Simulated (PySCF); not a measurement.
# C₆H₉NO₂: a tour of settings

Aim: see how C₆H₉NO₂ (`COC(=O)[C@@H]1C=NCC1`) answers to the choice of functional, basis, grid and SCF options.

Computed with PySCF 2.14.0, with density-fitted response routines of our own, on a single molecule in the gas phase. Atoms count from 0, in the outputs and in this text.

**1. The molecule as given**

18 atoms, charge 0, multiplicity 1; geometry from: GFN2-xTB.

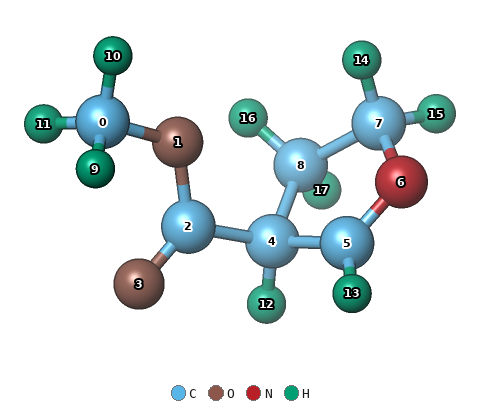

The starting geometry (carbon blue, oxygen brown, nitrogen red, hydrogen teal), atoms numbered.

**2. Shielding tensors: PBE0/pcSseg-1**

The job: settings as JSON, then the geometry in Å.

```
{"job": {"kind": "nmr", "xc": "PBE0", "basis": "pcSseg-1"}, "charge": 0, "multiplicity": 1}
C      2.635307     0.208363     0.912789
O      1.277476    -0.019017     0.563140
C      0.978709     0.058838    -0.736935
O      1.781867     0.307846    -1.596871
C     -0.502190    -0.140335    -0.987043
C     -1.193392     1.175730    -0.670964
N     -1.976865     1.164093     0.306859
C     -2.028269    -0.145666     0.901088
C     -1.210119    -1.092099    -0.012376
H      3.019944     1.083012     0.385130
H      2.652032     0.367001     1.988150
H      3.243286    -0.658744     0.646299
H     -0.627245    -0.403053    -2.039457
H     -1.006841     2.070451    -1.241052
H     -1.604533    -0.072059     1.905901
H     -3.072606    -0.447296     0.999812
H     -0.504491    -1.685807     0.563001
H     -1.870828    -1.764939    -0.557476
```

Level: GIAO PBE0/pcSseg-1 NMR shielding, non-relativistic, gas phase.

Run with:

```
$ OMP_NUM_THREADS=1 python probes_run.py task.json out
```

The driver reads the jobs from task.json and runs them one after another.

Standard output:

```text
coarse grid: 15336 points
cycle   1  E = -438.4689570134  dE =  1.545e+00  |g| = 8.982e-01  |ddm| = 3.794e+00
cycle   2  E = -438.1219513700  dE =  3.470e-01  |g| = 1.640e+00  |ddm| = 1.739e+00
cycle   3  E = -438.6115210951  dE = -4.896e-01  |g| = 2.499e-01  |ddm| = 1.258e+00
cycle   4  E = -438.6222615938  dE = -1.074e-02  |g| = 9.567e-02  |ddm| = 2.273e-01
cycle   5  E = -438.6237361367  dE = -1.475e-03  |g| = 2.259e-02  |ddm| = 6.129e-02
cycle   6  E = -438.6238356145  dE = -9.948e-05  |g| = 8.568e-03  |ddm| = 2.390e-02
cycle   7  E = -438.6238492358  dE = -1.362e-05  |g| = 3.239e-03  |ddm| = 7.768e-03
cycle   8  E = -438.6238513372  dE = -2.101e-06  |g| = 6.268e-04  |ddm| = 2.415e-03
final grid: 149008 points
cycle   9  E = -438.6982139188  dE = -2.932e-05  |g| = 1.399e-02  |ddm| = 3.233e-02
cycle  10  E = -438.6981664450  dE =  4.747e-05  |g| = 2.138e-02  |ddm| = 2.326e-02
cycle  11  E = -438.6982505902  dE = -8.415e-05  |g| = 2.806e-03  |ddm| = 1.478e-02
cycle  12  E = -438.6982520046  dE = -1.414e-06  |g| = 4.795e-04  |ddm| = 1.846e-03
cycle  13  E = -438.6982520412  dE = -3.664e-08  |g| = 1.750e-04  |ddm| = 4.116e-04
cycle  14  E = -438.6982520473  dE = -6.080e-09  |g| = 3.617e-05  |ddm| = 1.449e-04
cycle  15  E = -438.6982520475  dE = -2.278e-10  |g| = 1.579e-05  |ddm| = 3.877e-05
converged SCF energy = -438.6982520475

GIAO shielding tensors (ppm)
atom      isotropic    diamagn.    paramagn.     s11        s22        s33       span
  0 C      133.217     242.547    -109.330    101.314    118.497    179.841     78.527
  1 O      152.903     403.742    -250.839    -30.775    233.211    256.272    287.048
  2 C        9.776     253.140    -243.364    -88.334     45.815     71.847    160.182
  3 O     -111.627     402.609    -514.236   -399.885   -231.986    296.991    696.875
  4 C      124.936     250.654    -125.718    109.827    129.514    135.468     25.642
  5 C       21.342     253.733    -232.391    -77.882     47.570     94.338    172.220
  6 N     -125.144     328.109    -453.253   -470.279   -121.770    216.617    686.895
  7 C      119.915     247.958    -128.042     75.705    120.262    163.779     88.074
  8 C      158.165     249.615     -91.450    134.239    164.220    176.035     41.797
  9 H       27.439      28.416      -0.977     23.743     25.594     32.980      9.238
 10 H       28.077      28.473      -0.397     23.921     26.632     33.677      9.756
 11 H       28.132      27.932       0.200     23.954     25.713     34.729     10.775
 12 H       27.998      32.224      -4.227     24.055     27.565     32.373      8.318
 13 H       24.511      30.508      -5.997     22.582     24.403     26.550      3.968
 14 H       27.369      30.347      -2.978     23.879     26.585     31.645      7.766
 15 H       27.296      28.685      -1.390     23.242     26.322     32.323      9.081
 16 H       29.477      31.964      -2.487     25.777     28.517     34.137      8.360
 17 H       29.785      30.650      -0.865     24.279     28.005     37.070     12.791
```

Run time: 25 s. Hardware: 1 thread of Arm Neoverse V2, shared host; peak memory 0.86 GiB.

Shifts follow as δ = σ(reference) − σ, with reference shieldings (ppm) from runs at the same level and on the same kind of geometry: 1H TMS 31.72, 13C TMS 186.9, 15N NH3 267.7, 17O H2O 336.1. The references are single molecules in the gas phase, so shifts against H2O, NH3, PH3, H3PO4 or CFCl3 are not on the usual liquid scales and can be off by tens of ppm. Atoms listed in one row are averaged.

```csv
atoms,environment,σ (ppm),δ (ppm),δ scaled to CDCl3
C2,ester carbonyl carbon,9.8,177.1,171.0
C5,C=N carbon,21.3,165.6,159.7
C7,sp3 CH2 bonded to N,119.9,67.0,63.5
C4,sp3 CH α to a carbonyl,124.9,62.0,58.6
C0,methyl carbon bonded to O,133.2,53.7,50.5
C8,sp3 CH2 in a ring,158.2,28.8,26.2
H13,hydrogen on a C=N carbon,24.51,7.21,6.90
H15,hydrogen on an sp3 CH2 bonded to N,27.30,4.42,4.27
H14,hydrogen on an sp3 CH2 bonded to N,27.37,4.35,4.20
"H9, H10, H11",hydrogen on a methyl carbon bonded to O,27.88,3.83,3.72
H12,hydrogen on an sp3 CH α to a carbonyl,28.00,3.72,3.61
H16,hydrogen on an sp3 CH2 in a ring,29.48,2.24,2.22
H17,hydrogen on an sp3 CH2 in a ring,29.78,1.93,1.93
O3,ester carbonyl oxygen,-111.6,447.7,–
O1,ester alkoxy oxygen,152.9,183.2,–
N6,imine nitrogen,-125.1,392.9,–
```

The scaled column applies a straight-line fit of computed shieldings to shifts measured in CDCl3 (root-mean-square error 0.16 ppm for H, 1.9 ppm for C).

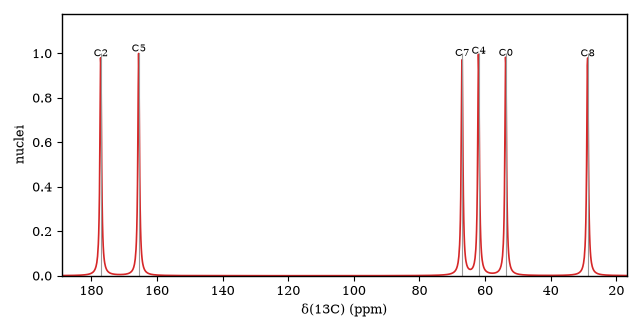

13C lines at the computed shifts, without couplings. Lines are broadened to a width of 0.59 ppm (Lorentzian).

The run also stored atomic charges by several schemes (e):

```csv
atoms,Mulliken,IAO,Hirshfeld,ESP fit
C0,-0.03,-0.21,-0.03,-0.40
O1,-0.47,-0.34,-0.09,-0.11
C2,0.50,0.52,0.21,0.50
O3,-0.41,-0.47,-0.26,-0.52
C4,-0.35,-0.20,-0.04,0.10
C5,0.13,0.01,0.04,0.26
N6,-0.36,-0.26,-0.16,-0.58
C7,-0.02,-0.16,-0.03,0.25
C8,-0.18,-0.29,-0.08,-0.25
```

Mulliken charges:

C0 -0.03; O1 -0.47; C2 0.50; O3 -0.41; C4 -0.35; C5 0.13; N6 -0.36; C7 -0.02; C8 -0.18; H9 0.13; H10 0.13; H11 0.12; H12 0.16; H13 0.12; H14 0.13; H15 0.13; H16 0.14; H17 0.14

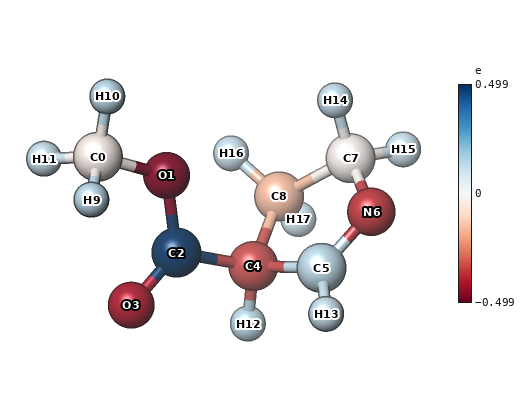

Mulliken charges, as colours on the atoms.

Mayer bond orders: C0–O1 0.87, O1–C2 1.10, C2–O3 1.94, C2–C4 0.92, C4–C5 0.95, C5–N6 1.96, N6–C7 1.00, C7–C8 1.00, C8–C4 1.00.

Ring of atoms C4, C5, N6, C7, C8: NICS(0) -2.1, NICS(1) -3.8, NICS(1)zz -7.5 ppm (means of both faces).

**3. Ultraviolet spectrum: PBE0/def2-SVPD**

Same as in step 2 but for these lines:

```diff
@@ -1,2 +1,2 @@
-{"job": {"kind": "nmr", "xc": "PBE0", "basis": "pcSseg-1"}, "charge": 0, "multiplicity": 1}
+{"job": {"kind": "uv", "xc": "PBE0", "basis": "def2-SVPD", "nstates": 6, "ntriplets": 2}, "charge": 0, "multiplicity": 1}
 C      2.635307     0.208363     0.912789
```

With the program's defaults for keys left out, this is: TDDFT PBE0/def2-SVPD, vertical, gas phase, core orbitals frozen in the response.

Standard output:

```text
coarse grid: 15336 points
cycle   1  E = -438.2299223775  dE =  1.465e+00  |g| = 8.625e-01  |ddm| = 6.622e+00
cycle   2  E = -437.8774972771  dE =  3.524e-01  |g| = 1.615e+00  |ddm| = 3.757e+00
cycle   3  E = -438.3688295800  dE = -4.913e-01  |g| = 2.357e-01  |ddm| = 2.662e+00
cycle   4  E = -438.3786744571  dE = -9.845e-03  |g| = 9.081e-02  |ddm| = 4.185e-01
cycle   5  E = -438.3800947253  dE = -1.420e-03  |g| = 2.193e-02  |ddm| = 1.236e-01
cycle   6  E = -438.3801913982  dE = -9.667e-05  |g| = 8.288e-03  |ddm| = 4.808e-02
cycle   7  E = -438.3802048430  dE = -1.344e-05  |g| = 3.004e-03  |ddm| = 1.859e-02
cycle   8  E = -438.3802067239  dE = -1.881e-06  |g| = 5.809e-04  |ddm| = 6.739e-03
final grid: 149008 points
cycle   9  E = -438.4529356880  dE = -3.517e-05  |g| = 1.312e-02  |ddm| = 1.723e-01
cycle  10  E = -438.4528907398  dE =  4.495e-05  |g| = 2.017e-02  |ddm| = 5.115e-02
cycle  11  E = -438.4529698856  dE = -7.915e-05  |g| = 2.660e-03  |ddm| = 3.000e-02
cycle  12  E = -438.4529712195  dE = -1.334e-06  |g| = 4.753e-04  |ddm| = 3.324e-03
cycle  13  E = -438.4529712581  dE = -3.861e-08  |g| = 1.691e-04  |ddm| = 7.326e-04
cycle  14  E = -438.4529712640  dE = -5.891e-09  |g| = 3.799e-05  |ddm| = 3.532e-04
cycle  15  E = -438.4529712642  dE = -2.678e-10  |g| = 1.697e-05  |ddm| = 1.286e-04
converged SCF energy = -438.4529712642

Static polarisability (au): isotropic 80.669, principal 69.334 78.632 94.043

Singlet excitations
state   eV       nm        f      main configurations
  1   5.2054    238.2   0.00465   H->L 0.90
  2   5.6487    219.5   0.00815   H-1->L 0.69, H-2->L 0.10
  3   6.7194    184.5   0.01485   H->L+1 0.47, H-1->L 0.20, H->L+2 0.17
  4   7.0554    175.7   0.07345   H-2->L 0.71, H->L+1 0.14
  5   7.1173    174.2   0.00428   H->L+2 0.75, H->L+1 0.15
  6   7.2012    172.2   0.08472   H-1->L+1 0.57, H->L+1 0.11

Triplet excitations (Tamm-Dancoff, eV): 4.3776 4.7451
```

Wall time 44 s (1 thread of Arm Neoverse V2, shared host); peak memory 1 GiB.

Frontier orbitals and where they lie:

```csv
orbital,eV,atoms
HOMO−3,-9.06,"O1 43 %, O3 27 %, C0 10 %"
HOMO−2,-8.74,"O3 25 %, N6 18 %, C5 16 %"
HOMO−1,-8.01,"O3 35 %, N6 17 %, C5 8 %"
HOMO,-7.60,"N6 55 %, C5 10 %, C4 8 %"
LUMO,-0.63,"N6 23 %, C5 22 %, C2 15 %"
LUMO+1,0.41,"C2 22 %, O3 12 %, C0 10 %"
LUMO+2,0.67,"C5 17 %, C2 12 %, O3 9 %"
```

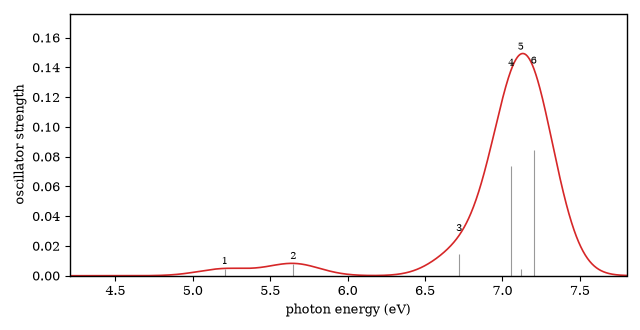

Absorption spectrum from the 6 singlet states computed; above the last one it falls off for lack of states. Lines are broadened to a width of 0.40 eV (Gaussian).

Further results of this job:

```csv
property,computed
dipole moment (D),2.14
polarisability (Å³),11.95
HOMO–LUMO gap (eV),6.97
−ε(HOMO) (eV),7.60
```

**4. J couplings: X3LYP/pcSseg-0**

Same as in step 3 but for these lines:

```diff
@@ -1,2 +1,2 @@
-{"job": {"kind": "uv", "xc": "PBE0", "basis": "def2-SVPD", "nstates": 6, "ntriplets": 2}, "charge": 0, "multiplicity": 1}
+{"job": {"kind": "j", "xc": "X3LYP", "basis": "pcSseg-0"}, "charge": 0, "multiplicity": 1}
 C      2.635307     0.208363     0.912789
```

Level: X3LYP/pcSseg-0 indirect spin-spin coupling, non-relativistic, gas phase.

Standard output:

```text
coarse grid: 15336 points
cycle   1  E = -437.9318314396  dE =  1.534e+00  |g| = 9.086e-01  |ddm| = 4.446e+00
cycle   2  E = -437.4494763813  dE =  4.824e-01  |g| = 1.835e+00  |ddm| = 3.555e+00
cycle   3  E = -438.0836398986  dE = -6.342e-01  |g| = 3.035e-01  |ddm| = 2.556e+00
cycle   4  E = -438.1000146424  dE = -1.637e-02  |g| = 9.142e-02  |ddm| = 3.777e-01
cycle   5  E = -438.1012844202  dE = -1.270e-03  |g| = 2.851e-02  |ddm| = 9.170e-02
cycle   6  E = -438.1014557529  dE = -1.713e-04  |g| = 1.022e-02  |ddm| = 4.356e-02
cycle   7  E = -438.1014772859  dE = -2.153e-05  |g| = 2.813e-03  |ddm| = 1.274e-02
cycle   8  E = -438.1014788785  dE = -1.593e-06  |g| = 6.232e-04  |ddm| = 3.639e-03
final grid: 149008 points
cycle   9  E = -438.0294768169  dE = -2.674e-05  |g| = 4.039e-03  |ddm| = 3.033e-02
cycle  10  E = -438.0294761951  dE =  6.219e-07  |g| = 4.388e-03  |ddm| = 9.405e-03
cycle  11  E = -438.0294809085  dE = -4.713e-06  |g| = 4.461e-04  |ddm| = 4.979e-03
cycle  12  E = -438.0294809426  dE = -3.406e-08  |g| = 1.814e-04  |ddm| = 6.543e-04
cycle  13  E = -438.0294809480  dE = -5.488e-09  |g| = 9.051e-05  |ddm| = 2.682e-04
cycle  14  E = -438.0294809497  dE = -1.684e-09  |g| = 2.011e-05  |ddm| = 1.173e-04
cycle  15  E = -438.0294809498  dE = -8.242e-11  |g| = 4.761e-06  |ddm| = 2.731e-05
converged SCF energy = -438.0294809498

Indirect spin-spin couplings (Hz)
  i      j    bonds     total        FC       PSO       DSO        SD
  0 C    9 H    1    157.221   155.799     0.506     0.915         -
  0 C   10 H    1    167.236   165.815     0.569     0.852         -
  0 C   11 H    1    158.889   157.441     0.561     0.887         -
  0 C   12 H    4      1.084     1.326     0.132    -0.373         -
  0 C   17 H    5     -0.193    -0.015     0.120    -0.299         -
  1 O    9 H    2     -1.399    -0.832    -0.613     0.046         -
  1 O   10 H    2    -13.423   -12.770    -0.654     0.001         -
  1 O   11 H    2     -1.992    -1.435    -0.603     0.046         -
  1 O   12 H    3     -4.443    -4.688     0.032     0.212         -
  1 O   14 H    5     -0.424    -0.363     0.108    -0.169         -
  1 O   15 H    5     -0.171    -0.256    -0.031     0.116         -
  1 O   17 H    4     -0.361    -0.438    -0.052     0.129         -
  2 C    9 H    3      2.895     3.260    -0.486     0.121         -
  2 C   10 H    3      9.294     9.776     0.014    -0.496         -
  2 C   11 H    3      1.019     1.343    -0.281    -0.044         -
  2 C   12 H    2     -9.432    -9.354    -0.372     0.294         -
  2 C   13 H    3      1.434     1.246    -0.019     0.208         -
  2 C   14 H    4      3.040     3.078    -0.037    -0.000         -
  2 C   15 H    4      3.017     3.159     0.130    -0.271         -
  2 C   16 H    3      8.454     8.227    -0.157     0.384         -
  2 C   17 H    3      6.640     6.679     0.117    -0.156         -
  3 O    9 H    4     -0.374    -0.648     0.440    -0.166         -
  3 O   10 H    4     -0.166    -0.537     0.136     0.235         -
  3 O   11 H    4     -0.509    -0.798     0.319    -0.030         -
  3 O   12 H    3     -0.883    -1.387     0.551    -0.048         -
  3 O   16 H    4      0.313     0.089     0.095     0.129         -
  4 C    9 H    4     -0.687    -0.530     0.077    -0.234         -
  4 C   10 H    4     -0.563    -0.373     0.093    -0.283         -
  4 C   11 H    4     -0.577    -0.425     0.085    -0.236         -
  4 C   12 H    1    157.435   154.849     1.259     1.328         -
  4 C   13 H    2     15.165    15.338    -0.071    -0.102         -
  4 C   14 H    3     -1.259    -1.067    -0.026    -0.166         -
  4 C   15 H    3      1.150     1.376     0.066    -0.292         -
  4 C   16 H    2     -5.758    -5.876     0.034     0.084         -
  4 C   17 H    2     -4.663    -4.728    -0.010     0.075         -
  5 C   11 H    5      0.153     0.297     0.096    -0.240         -
  5 C   12 H    2    -10.130   -10.137    -0.089     0.097         -
  5 C   13 H    1    210.391   209.209     0.024     1.157         -
  5 C   14 H    3     11.501    12.021    -0.173    -0.347         -
  5 C   15 H    3     11.942    12.456    -0.060    -0.454         -
  5 C   16 H    3      3.638     3.989    -0.034    -0.318         -
  5 C   17 H    3      0.439     0.690    -0.060    -0.192         -
  6 N   12 H    3     -3.155    -3.521     0.207     0.159         -
  6 N   13 H    2     -9.818   -11.399     1.407     0.175         -
  6 N   14 H    2      3.156     2.966     0.191    -0.001         -
  6 N   15 H    2      1.169     0.854     0.299     0.017         -
  6 N   16 H    3     -0.676    -0.974     0.152     0.146         -
  6 N   17 H    3      0.272     0.026     0.140     0.107         -
  7 C   12 H    3      2.032     2.249     0.099    -0.316         -
  7 C   13 H    3     17.937    18.364     0.146    -0.573         -
  7 C   14 H    1    155.334   153.314     0.945     1.075         -
  7 C   15 H    1    158.750   156.750     0.965     1.035         -
  7 C   16 H    2     -4.712    -4.778     0.052     0.014         -
  7 C   17 H    2     -5.362    -5.338    -0.002    -0.023         -
  8 C   12 H    2     -4.214    -4.231     0.047    -0.030         -
  8 C   13 H    3      1.768     1.988     0.233    -0.453         -
  8 C   14 H    2     -3.387    -3.393     0.039    -0.033         -
  8 C   15 H    2     -2.557    -2.537     0.053    -0.073         -
  8 C   16 H    1    148.852   146.526     1.214     1.112         -
  8 C   17 H    1    142.082   139.645     1.393     1.045         -
  9 H   10 H    2    -11.428   -10.037     0.929    -2.320         -
  9 H   11 H    2    -12.159   -11.014     0.856    -2.001         -
  9 H   12 H    5     -0.638     0.056     0.479    -1.173         -
  9 H   14 H    7     -0.334     0.003     0.146    -0.484         -
  9 H   15 H    7     -0.596    -0.000     0.417    -1.013         -
  9 H   16 H    6     -0.638     0.007     0.361    -1.006         -
  9 H   17 H    6     -0.632     0.067     0.506    -1.204         -
 10 H   11 H    2    -11.416   -10.031     0.984    -2.368         -
 10 H   12 H    5     -0.882     0.003     0.581    -1.466         -
 10 H   13 H    6     -0.436    -0.001     0.250    -0.685         -
 10 H   14 H    7      0.220     0.003    -0.250     0.467         -
 10 H   15 H    7     -0.420    -0.004     0.284    -0.700         -
 10 H   17 H    6     -0.590     0.009     0.407    -1.006         -
 11 H   12 H    5     -0.481     0.119     0.388    -0.987         -
 11 H   13 H    6     -0.592     0.001     0.412    -1.005         -
 11 H   14 H    7     -0.333    -0.004     0.152    -0.481         -
 11 H   15 H    7     -0.548    -0.005     0.383    -0.926         -
 11 H   17 H    6     -0.468    -0.007     0.305    -0.765         -
 12 H   13 H    3      1.386     1.469     0.170    -0.253         -
 12 H   14 H    4      1.772     2.851     0.842    -1.921         -
 12 H   16 H    3      0.758     1.614     0.602    -1.457         -
 12 H   17 H    3      7.724     7.385    -0.425     0.764         -
 13 H   14 H    4     -4.170    -2.963     0.668    -1.875         -
 13 H   15 H    4     -3.576    -2.313     0.711    -1.975         -
 13 H   16 H    4     -1.132    -0.040     0.842    -1.933         -
 13 H   17 H    4     -1.062    -0.125     0.707    -1.643         -
 14 H   15 H    2    -15.918   -15.040     0.931    -1.808         -
 14 H   16 H    3      6.794     6.401    -0.418     0.811         -
 14 H   17 H    3      3.716     4.969     0.814    -2.066         -
 15 H   16 H    3      0.733     1.635     0.586    -1.487         -
 15 H   17 H    3      7.189     6.967    -0.336     0.558         -
 16 H   17 H    2    -12.426   -11.607     0.899    -1.718         -
```

It took 10 s on 1 thread of Arm Neoverse V2, shared host; peak memory 0.71 GiB.

This basis has no tight s functions, so the Fermi-contact terms are rough.

A choice of the couplings up to four bonds, sorted by the number of bonds, with means over like pairs; isotopes 13C, 1H, 15N, 17O:

```csv
pair,bonds,J (Hz),Fermi contact (Hz),dihedral (°)
C5–H13,1,210.4,209.2,–
C0–H9,1,161.1,159.7,–
C7–H15,1,158.8,156.8,–
C4–H12,1,157.4,154.8,–
C7–H14,1,155.3,153.3,–
C8–H16,1,148.9,146.5,–
C8–H17,1,142.1,139.6,–
H14–H15,2,-15.9,-15.0,–
C4–H13,2,15.2,15.3,–
H16–H17,2,-12.4,-11.6,–
H9–H10,2,-11.7,-10.4,–
C5–H12,2,-10.1,-10.1,–
N6–H13,2,-9.8,-11.4,–
C2–H12,2,-9.4,-9.4,–
C4–H16,2,-5.8,-5.9,–
O1–H9,2,-5.6,-5.0,–
C7–H13,3,17.9,18.4,-179
C5–H15,3,11.9,12.5,-129
C5–H14,3,11.5,12.0,114
C2–H16,3,8.5,8.2,-15
H12–H17,3,7.7,7.4,-10
H15–H17,3,7.2,7.0,12
H14–H16,3,6.8,6.4,13
C2–H17,3,6.6,6.7,-136
O1–H12,3,-4.4,-4.7,-161
H13–H14,4,-4.2,-3.0,–
H13–H15,4,-3.6,-2.3,–
C2–H14,4,3.0,3.1,–
C2–H15,4,3.0,3.2,–
H12–H14,4,1.8,2.9,–
H13–H16,4,-1.1,0.0,–
C0–H12,4,1.1,1.3,–
H13–H17,4,-1.1,-0.1,–
```

The spin-dipole term was not solved, so all couplings lack that part.

The response was solved for the nuclei of H alone, so couplings that need other nuclei can be missing.

Quadrupole couplings from the field gradients of the same density:

```csv
atom,isotope,eQq/h (MHz),η
O1,17O,-11.4,0.39
O3,17O,10.7,0.18
N6,14N,-5.750,0.39
```

Shifts (PBE0/pcSseg-1, scaled to CDCl3) and these couplings together give the proton spectrum at 400 MHz below.

1H NMR δ 6.90 (m, 1H), 4.27 (m, 1H), 4.20 (m, 1H), 3.72 (s, 3H), 3.61 (m, 1H), 2.22 (m, 1H), 1.93 (m, 1H).

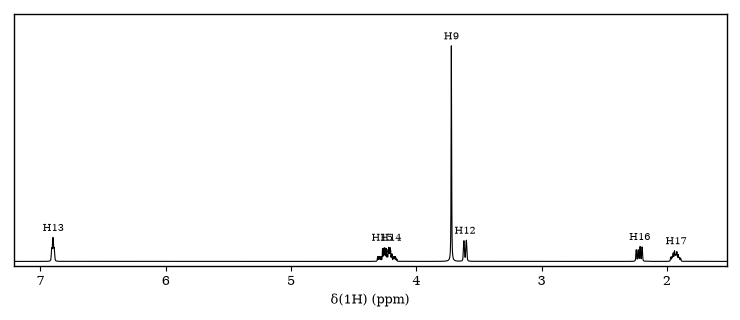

Simulated proton spectrum at 400 MHz, by exact diagonalisation of each spin system; lines 1.2 Hz wide, exchangeable protons uncoupled.

[end of part 1 of 2]
